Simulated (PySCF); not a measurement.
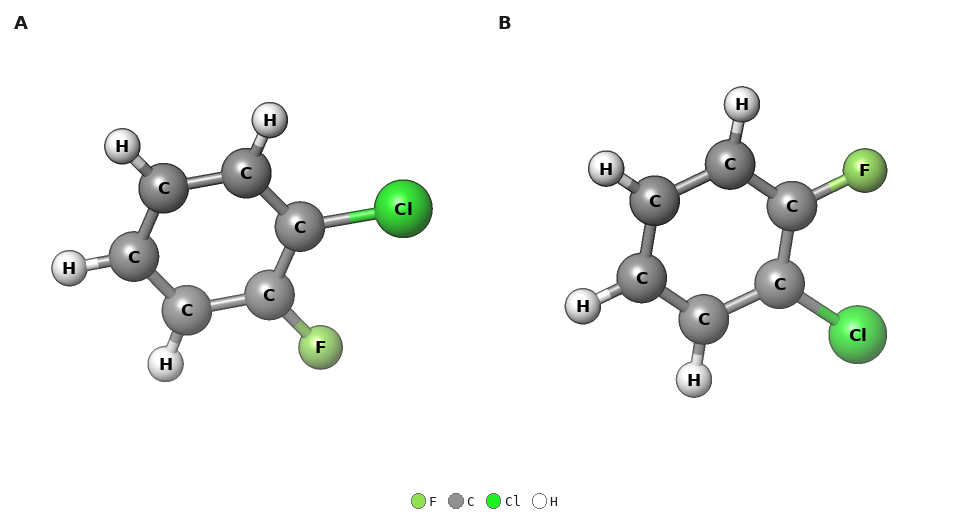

Distant atoms are faded towards the background colour. The geometry was computed by an optimisation with GFN2-xTB. No frequency run is at hand to confirm it as a minimum.

Are A and B the same structure? If not, how do they differ?

Answer. Yes. They are the same structure, C6H4ClF (Fc1ccccc1Cl), seen from two directions. With point group Cs it is achiral, so its mirror image would be the same too.

The PBE0/pcSseg-1 NMR shielding run behind this (12 atoms in its input) took 21 s of wall time on one thread of Intel Xeon at 2.3 GHz, with a peak memory of 0.98 GiB. The host was shared with other jobs.
